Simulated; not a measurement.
## Electronic structure of Cl2GaH (SMILES [Cl][GaH][Cl]) in real space

Input

```
crystal:
  periodic: [false, false, false]
  atoms:
    - {symbol: Cl, position_ang: [-1.917788, -0.107846, -0.545578]}
    - {symbol: Ga, position_ang: [0.106549, 0.155494, -0.034355]}
    - {symbol: Cl, position_ang: [1.039323, -1.557925, 0.818105]}
    - {symbol: H, position_ang: [0.818413, 1.469079, -0.248794]}
basis:
  gaussian: {orbitals: def2-TZVPP}
hamiltonian: {xc: pbe0, dispersion: d4}
output: {forces: true, orbitals: {seedname: orbitals}}
```

Launched as:

```sh
dft run in.yaml --threads 2 --pin off --events-out ev --progress --plain --max-ram 4352MiB
```

Geometry: displaced from PBE0-D4/def2-TZVP; not at a stationary point (largest force 0.6 eV/Å).

All numbers below come from RKS PBE0-D4/def2-TZVPP.

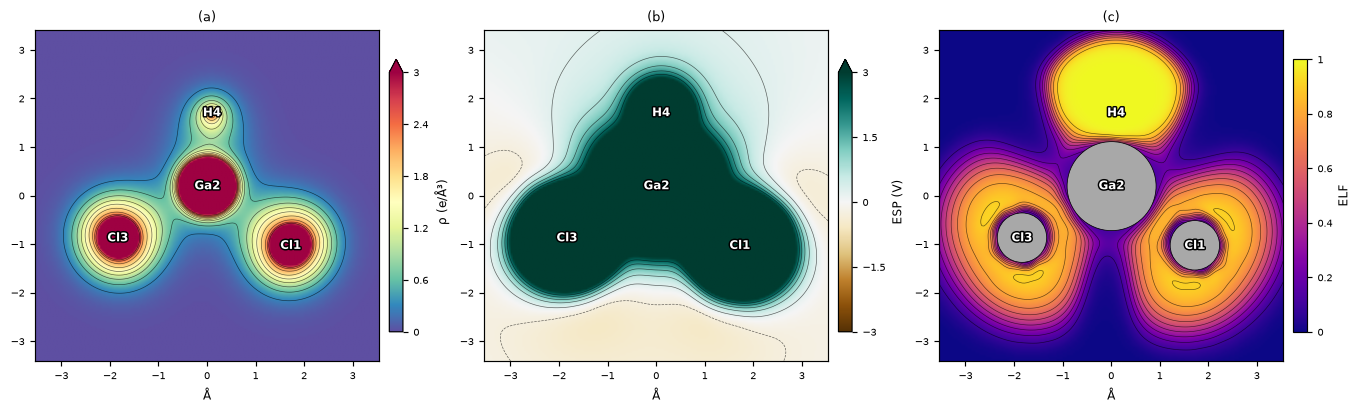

Figure 1. (a) total electron density; (b) molecular electrostatic potential; (c) electron localisation function on the molecular plane. Grey discs cover the atomic cores in the ELF map.

Q: What do the fields say about this system?

A: Atoms in the plane: Cl, Ga and H. Ga–Cl (2.10 Å): the density is about 0.78 e/Å³ at the midpoint; the ELF peaks at about 0.85 in the valence shell of Cl, 0.9 Å from its nucleus, and is about 0.55 at the midpoint. Ga–H (1.51 Å): the density is about 1.2 e/Å³ at the midpoint; the ELF climbs to about 1 towards the hydrogen. The ELF also peaks beside Cl1 and Cl3, away from the bonds: lone-pair regions. In this plane, outside the dense part of the molecule, the potential is most negative (−0.5 V) near Cl3.

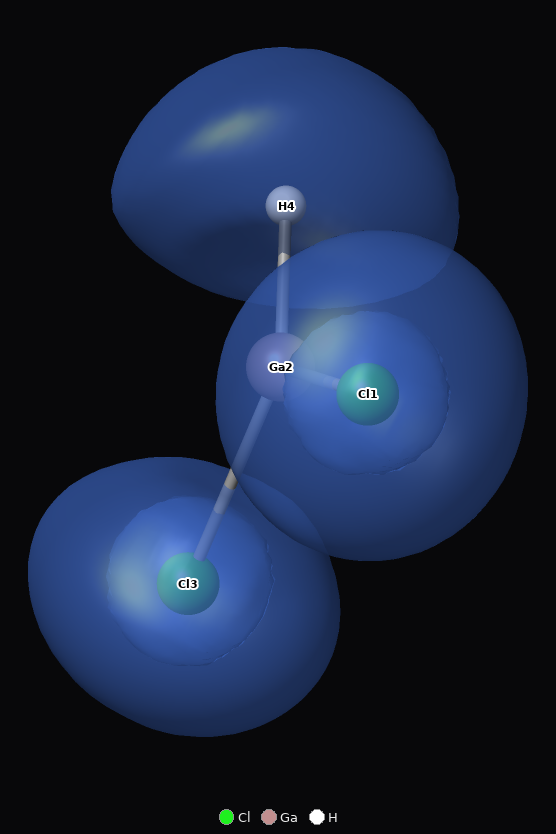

Figure 2. Isosurface of the electron localisation function at 0.75 (blue), seen at an oblique angle. Core shells and regions of very low density are left out.

Q: Identify the bonds, lone pairs and shells in this picture.

A: The ELF exceeds this value in one region around a hydrogen nucleus and two regions wrapped around Cl (the valence shell of each).

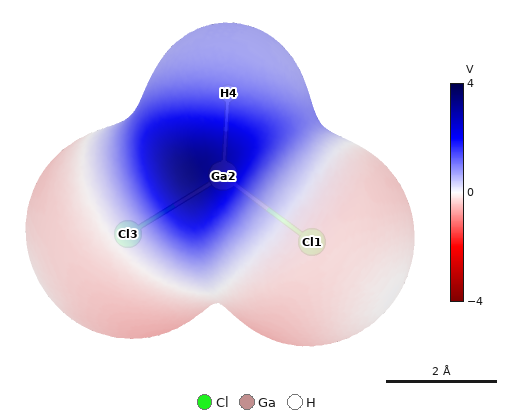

Figure 3. The electrostatic potential painted on the density surface at 0.002 e/bohr³, seen at a tilt; the colour scale runs from red (negative) to blue (positive).

Q: Which sites attract a positive test charge, and which a negative one?

A: A positive charge is drawn to the negative regions and a negative charge to the positive ones. The most negative region (about −0.5 V) lies over Cl1 and Cl3, the most positive (about +3.4 V) over Ga2.

Time and hardware: the PBE0-D4/def2-TZVPP run behind this (4 atoms in its input) took 2.8 s of wall time on 2 threads of Arm Neoverse V2. The host was shared with other jobs. The program was a development build.
